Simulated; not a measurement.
ZrHS$_{2}$: single-point calculation (part 1 of 2)

- system: ZrHS$_{2}$ (slab, 4 atoms in the cell)
- method: DFT PBE+D3(BJ), scalar-relativistic, plane waves, PAW, PAW set soft_1, spin-polarised

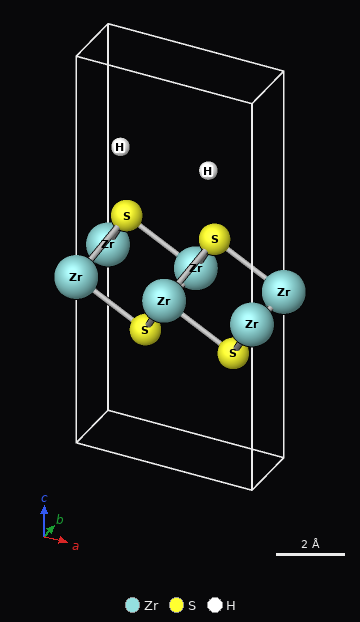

Figure 1. The structure (ball-and-stick view of the 2 × 1 repeat of the cell, with the vacuum cut short, seen slightly off an axis). An atom can appear more than once, as a periodic image.

## Input file
```yaml
crystal:
  lattice:
    - [3.6492442636, 0.0, 0.0]
    - [-1.8246221318, 3.1603382369, 0.0]
    - [0.0, 0.0, 19.9173085211]
  atoms:
    - { symbol: Zr, position: [0.0, 0.0, 0.2740658586] }
    - { symbol: S, position: [0.3333333333, 0.6666666667, 0.3473013692] }
    - { symbol: S, position: [0.6666666667, 0.3333333333, 0.2008303479] }
    - { symbol: H, position: [1.2222222222, -0.2222222222, 0.4431978604], spin: 1.0 }
basis:
  ecutwfc: 420
kpoints:
  mp_grid: { grid: [9, 9, 1] }
hamiltonian:
  xc: pbe
  pseudopotentials: { kind: paw, paw: { folder: soft_1 } }
  dispersion: d3bj
scf:
  occupations: { method: gaussian, width: 0.05 }
output:
  forces: true
  eigenvalues: true
  populations: true
  write_density: true
  write_potential: true
  elf: true
  volumetric_format: npy
magnetization:
  spin_polarized: true
efield:
  axis: 3
  dipole_correction: true
  ramp_width: 0.04
```

Launched with:
```bash
dft run input.yaml --threads 1 --pin off --max-ram 3072MiB --backend cpu --events-out ev --progress --plain --runs-dir out
```

## What the program printed
```
Engine: dft, x86_64-unknown-linux-gnu
Pseudopotentials: kind: paw
Pseudopotential: Zr, paw, valence charge 12, recommended cutoff 420 eV (normal), [file]
Pseudopotential: S, paw, valence charge 6, recommended cutoff 420 eV (normal), [file]
Pseudopotential: H, paw, valence charge 1, recommended cutoff 420 eV (normal), [file]
Functional definition: PBE
  parameter kappa = 0.804
  parameter beta = 0.06672455060314922
  exchange = pbe_x(kappa = kappa, mu = beta*pi^2/3)
  correlation = pbe_c(beta = beta)
Crystal: 4 atoms, lattice volume = 229.703 Å³
Basis set: ecut = 420 eV, 4399 PW (Γ), exchange–correlation on 50×50×270 points (8 copies of the dense FFT grid, shifted against one another)
Bands: 17, of which v1, the nominal top of the filled ones, is band 13 counted from 1 (12 counted from 0)
Symmetry: 2 space group operations
k-points: 25 of 81 (time reversal used)
Non-local potential: Zr, projectors of the file, l = 0: 3, l = 1: 2, l = 2: 2, l = 3: 1
Non-local potential: S, projectors of the file, l = 0: 2, l = 1: 2, l = 2: 1
Non-local potential: H, projectors of the file, l = 0: 2, l = 1: 1
PAW form: soft (Blöchl's): semilocal exchange-correlation on the pseudo side does not see the compensation charge
PAW one-centre angular grid: Zr, 590 points (default); XC on 64 Gauss nodes
PAW one-centre angular grid: S, 110 points (default); XC on 64 Gauss nodes
PAW one-centre angular grid: H, 110 points (default); XC on 64 Gauss nodes
Starting moments: Σ|m| = 1 μB on 1 of 4 sites
Initial wavefunctions: pseudopotential atomic-orbital guess
Functional: x = pbe(κ = 0.804, μ = 0.2195149727645171), c = pbe(β = 0.06672455060314922)
SCF iter   1: F=—  HF=-6007.878887 eV  |F-HF|=—  |Δ(HF+E_count)|=         —  Δρ=1.37e-2 (↑1.32e-2 ↓1.37e-2)  dr2=2.72e0  dr2_m=1.65e-2  M=1.000 μB ∫|m|=1.046 μB  β_m=0.30  ethr=3.10e-3  p=0.000 e·Å  D=3.07e-7 V/Å  ΔV_dip=-0.00 eV  dr2_dipole=5.95e-2  V_vac-E_F(+/−)=6.53/6.53 eV  ⟨swp⟩=10.8  Hψ=6583  notcnv=0
efield: sawtooth ramp at fractional position 0.8020 (placed from the atoms, in the widest stretch of the axis that holds none; the zero of the levels goes with the place), width 0.0400; the density the first Hamiltonian is built on has a dipole p = 0.000 e·Å; the dipole correction subtracts the counter field D = 3.07e-7 V/Å, which shifts the + side's vacuum level by -0.00 eV against the − side's; the planar-averaged density in the ramp window peaks in size at 1.7e-6 e/Å³
preconditioner: auto → none  [insulator: Δε(μ)=0.296 eV  Ē_g=8.491 eV  σ=0.050 eV  W_gap=1.00  n_scr=10 (ndim 8)  ℏωp=10.1 eV  f_vac=0.610  D(μ)=0.00/eV (n_scr^D=0)  ε∞_Penn≈2.4]
SCF iter   2: F=—  HF=-6007.282535 eV  |F-HF|=—  |Δ(HF+E_count)|=   5.96e-1  Δρ=7.34e-3 (↑6.93e-3 ↓7.34e-3)  dr2=1.10e0  dr2_m=9.15e-3  M=1.000 μB ∫|m|=1.032 μB  β_m=0.30  ethr=3.10e-3  p=0.117 e·Å  D=9.18e-2 V/Å  ΔV_dip=-1.83 eV  dr2_dipole=2.94e-1  V_vac-E_F(+/−)=5.13/6.96 eV  ⟨swp⟩=3.8  Hψ=2204  notcnv=0  defer=24  κ⁻¹=1.0e0(r=1)
SCF iter   3: F=—  HF=-6007.320706 eV  |F-HF|=—  |Δ(HF+E_count)|=   3.82e-2  Δρ=7.40e-3 (↑7.40e-3 ↓5.56e-3)  dr2=1.61e0  dr2_m=2.21e-2  M=0.951 μB ∫|m|=1.046 μB  β_m=0.30  ethr=3.10e-3  p=-0.062 e·Å  D=-4.87e-2 V/Å  ΔV_dip=0.97 eV  dr2_dipole=4.75e-1  V_vac-E_F(+/−)=6.24/5.27 eV  ⟨swp⟩=3.3  Hψ=1738  notcnv=0  defer=24  κ⁻¹=1.4e-1(r=2)
SCF iter   4: F=—  HF=-6007.187790 eV  |F-HF|=—  |Δ(HF+E_count)|=   1.33e-1  Δρ=4.08e-3 (↑3.44e-3 ↓4.08e-3)  dr2=1.33e-1  dr2_m=4.09e-3  M=1.000 μB ∫|m|=1.049 μB  β_m=0.30  ethr=3.10e-3  p=0.034 e·Å  D=2.67e-2 V/Å  ΔV_dip=-0.53 eV  dr2_dipole=1.06e-2  V_vac-E_F(+/−)=5.30/5.83 eV  ⟨swp⟩=3.0  Hψ=1608  notcnv=0  defer=22  κ⁻¹=1.3e-2(r=3)
SCF iter   5: F=—  HF=-6007.186363 eV  |F-HF|=—  |Δ(HF+E_count)|=   1.43e-3  Δρ=2.90e-3 (↑2.45e-3 ↓2.90e-3)  dr2=3.50e-2  dr2_m=2.66e-3  M=1.000 μB ∫|m|=1.058 μB  β_m=0.30  ethr=5.32e-4  p=0.021 e·Å  D=1.64e-2 V/Å  ΔV_dip=-0.33 eV  dr2_dipole=1.82e-3  V_vac-E_F(+/−)=5.49/5.81 eV  ⟨swp⟩=2.0  Hψ=1083  notcnv=0  defer=22  κ⁻¹=1.1e-3(r=4)
SCF iter   6: F=—  HF=-6007.195234 eV  |F-HF|=—  |Δ(HF+E_count)|=   8.87e-3  Δρ=1.69e-3 (↑1.69e-3 ↓9.32e-4)  dr2=1.50e-2  dr2_m=2.85e-3  M=1.000 μB ∫|m|=1.065 μB  β_m=0.30  ethr=1.40e-4  p=0.001 e·Å  D=7.54e-4 V/Å  ΔV_dip=-0.02 eV  dr2_dipole=3.43e-3  V_vac-E_F(+/−)=5.64/5.65 eV  ⟨swp⟩=2.3  Hψ=1280  notcnv=0  defer=22  κ⁻¹=3.2e-5(r=5)
SCF iter   7: F=—  HF=-6007.197457 eV  |F-HF|=—  |Δ(HF+E_count)|=   2.22e-3  Δρ=1.06e-3 (↑5.73e-4 ↓1.06e-3)  dr2=1.14e-2  dr2_m=1.04e-3  M=1.000 μB ∫|m|=1.061 μB  β_m=1.00  ethr=6.00e-5  p=0.019 e·Å  D=1.52e-2 V/Å  ΔV_dip=-0.30 eV  dr2_dipole=2.73e-3  V_vac-E_F(+/−)=5.40/5.70 eV  ⟨swp⟩=2.0  Hψ=1259  notcnv=0  defer=22  κ⁻¹=1.8e-5(r=6)
SCF iter   8: F=—  HF=-6007.199737 eV  |F-HF|=—  |Δ(HF+E_count)|=   2.28e-3  Δρ=4.20e-4 (↑4.20e-4 ↓2.34e-4)  dr2=3.36e-4  dr2_m=1.81e-4  M=1.000 μB ∫|m|=1.068 μB  β_m=0.30  ethr=4.58e-5  p=0.009 e·Å  D=7.30e-3 V/Å  ΔV_dip=-0.15 eV  dr2_dipole=3.47e-5  V_vac-E_F(+/−)=5.53/5.67 eV  ⟨swp⟩=2.3  Hψ=1307  notcnv=0  defer=22  κ⁻¹=3.5e-6(r=7)
SCF iter   9: F=—  HF=-6007.199959 eV  |F-HF|=—  |Δ(HF+E_count)|=   2.22e-4  Δρ=2.90e-4 (↑2.90e-4 ↓1.93e-4)  dr2=5.97e-5  dr2_m=1.01e-4  M=1.000 μB ∫|m|=1.069 μB  β_m=1.20  ethr=1.34e-6  p=0.010 e·Å  D=7.50e-3 V/Å  ΔV_dip=-0.15 eV  dr2_dipole=8.84e-8  V_vac-E_F(+/−)=5.52/5.67 eV  ⟨swp⟩=2.2  Hψ=1215  notcnv=0  defer=22
Mixer restart at iter 9: flushing history
spin-set hold released at iteration 9 (site moments contracting): the magnetisation degrees of freedom join the quasi-Newton model from the next iteration; the mixer history was flushed
SCF iter  10: F=—  HF=-6007.200232 eV  |F-HF|=—  |Δ(HF+E_count)|=   2.73e-4  Δρ=1.18e-4 (↑1.18e-4 ↓9.97e-5)  dr2=5.08e-5  dr2_m=4.20e-6  M=1.000 μB ∫|m|=1.071 μB  β_m=1.20  ethr=2.39e-7  p=0.010 e·Å  D=7.61e-3 V/Å  ΔV_dip=-0.15 eV  dr2_dipole=5.52e-7  V_vac-E_F(+/−)=5.52/5.67 eV  ⟨swp⟩=2.4  Hψ=1520  notcnv=0  defer=22  κ⁻¹=1.0e0(r=1)
density mixer auto → broyden: gapped, with few screened modes (density of states about μ 0.51 of a free-electron gas's, 10 screened modes)
SCF iter  11: F=—  HF=-6007.200287 eV  |F-HF|=—  |Δ(HF+E_count)|=   5.50e-5  Δρ=7.67e-5 (↑7.67e-5 ↓6.97e-5)  dr2=2.48e-5  dr2_m=2.18e-7  M=1.000 μB ∫|m|=1.071 μB  β_m=1.20  ethr=2.03e-7  p=0.009 e·Å  D=7.29e-3 V/Å  ΔV_dip=-0.15 eV  dr2_dipole=2.18e-7  V_vac-E_F(+/−)=5.53/5.67 eV  ⟨swp⟩=2.0  Hψ=1130  notcnv=0  defer=22  κ⁻¹=1.6e-1(r=2)
SCF iter  12: F=—  HF=-6007.200332 eV  |F-HF|=—  |Δ(HF+E_count)|=   4.51e-5  Δρ=4.13e-5 (↑3.53e-5 ↓4.13e-5)  dr2=3.35e-5  dr2_m=6.21e-7  M=1.000 μB ∫|m|=1.071 μB  β_m=1.20  ethr=9.92e-8  p=0.010 e·Å  D=7.53e-3 V/Å  ΔV_dip=-0.15 eV  dr2_dipole=1.02e-5  V_vac-E_F(+/−)=5.52/5.67 eV  ⟨swp⟩=2.0  Hψ=1087  notcnv=0  defer=22  κ⁻¹=1.3e-1(r=3)
SCF iter  13: F=—  HF=-6007.200340 eV  |F-HF|=—  |Δ(HF+E_count)|=   8.16e-6  Δρ=2.51e-5 (↑2.28e-5 ↓2.51e-5)  dr2=3.68e-6  dr2_m=6.69e-8  M=1.000 μB ∫|m|=1.071 μB  β_m=1.20  ethr=9.92e-8  p=0.009 e·Å  D=7.09e-3 V/Å  ΔV_dip=-0.14 eV  dr2_dipole=5.04e-7  V_vac-E_F(+/−)=5.53/5.67 eV  ⟨swp⟩=2.0  Hψ=957  notcnv=0  defer=22  κ⁻¹=1.1e-2(r=4)
SCF iter  14: F=—  HF=-6007.200348 eV  |F-HF|=—  |Δ(HF+E_count)|=   7.27e-6  Δρ=5.32e-6 (↑5.32e-6 ↓5.18e-6)  dr2=1.37e-7  dr2_m=1.47e-8  M=1.000 μB ∫|m|=1.071 μB  β_m=1.20  ethr=1.47e-8  p=0.009 e·Å  D=7.16e-3 V/Å  ΔV_dip=-0.14 eV  dr2_dipole=1.08e-11  V_vac-E_F(+/−)=5.53/5.67 eV  ⟨swp⟩=2.2  Hψ=1102  notcnv=0  defer=22  κ⁻¹=2.6e-3(r=5)
SCF iter  15: F=-6007.200348 eV  HF=-6007.200348 eV  |F-HF|=1.01e-8  |Δ(HF+E_count)|=   2.59e-7  Δρ=2.11e-6 (↑2.11e-6 ↓2.08e-6)  dr2=3.73e-8  dr2_m=1.35e-10  M=1.000 μB ∫|m|=1.071 μB  ethr=4.00e-10  p=0.009 e·Å  D=7.16e-3 V/Å  ΔV_dip=-0.14 eV  dr2_dipole=4.73e-11  V_vac-E_F(+/−)=5.53/5.67 eV  ⟨swp⟩=15.0  Hψ=6873  notcnv=0
SCF 1 converged in 15 iterations: F = -6007.200348 eV  dr2 = 3.73e-8
  greatest PAW one-centre occupation: 0.997 electrons in one spin orbital (limit 2), on the Zr atom at site 0 (counted from 0), in its partial waves of l = 0
```

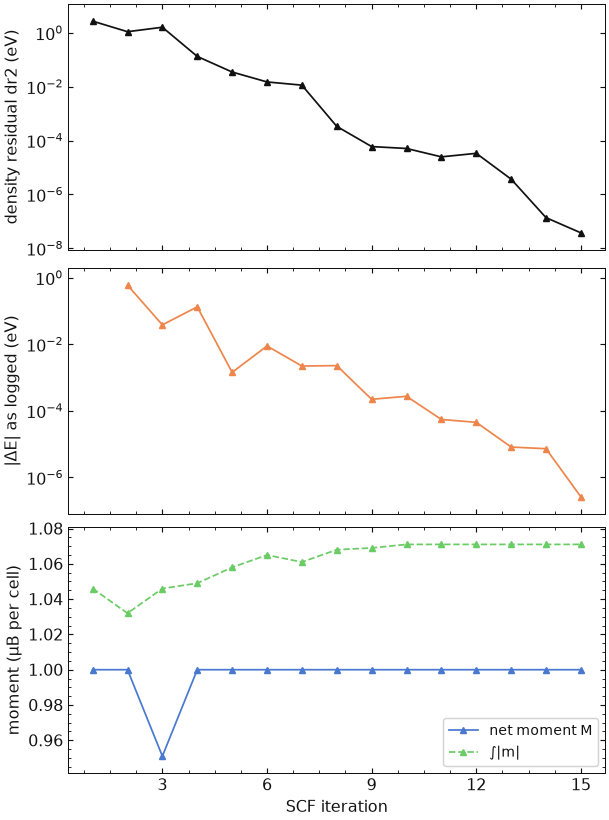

Figure 2. Convergence of the self-consistent field: density residual dr2, size of the energy change and magnetic moment against the SCF iteration. The residual falls almost steadily, with no more than small rises. The net moment stays at 1.0 μB per cell.

Cost: the PBE+D3(BJ) single point behind this (4 atoms in its input) needed 23 s of wall time on one thread of Intel Xeon Platinum 8488C (Sapphire Rapids), with a peak memory of 0.53 GiB. The host was shared, and the program was a development build.
